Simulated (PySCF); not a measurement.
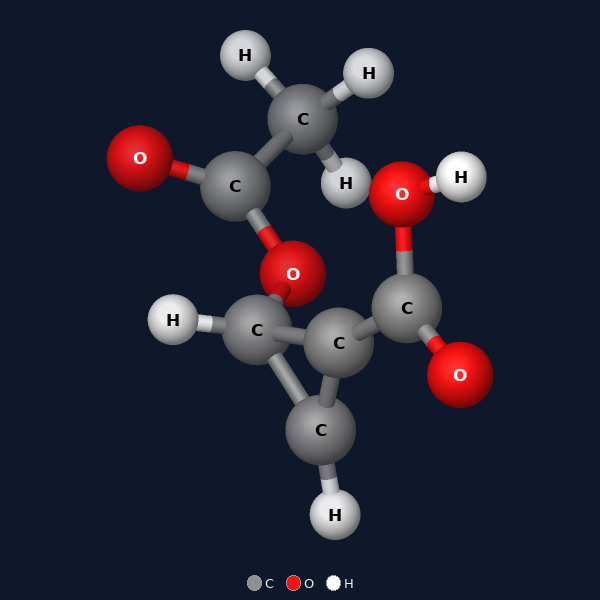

A ball-and-stick model of a molecule. Every bond is drawn as one stick, whatever its order.

Geometry: a frame of a GFN2-xTB molecular-dynamics simulation, not a minimum.

**Count the atoms of each element.**

C₆H₆O₄, 16 atoms: 6 carbon, 6 hydrogen and 4 oxygen.

**Name some functional groups or characteristic bonds that it holds.**

Among them: ester, carboxylic acid, alkene.

Time and hardware: the PBE0/pcSseg-1 NMR shielding run behind this (16 atoms in its input) took 76 s of wall time on one thread (processor not recorded).
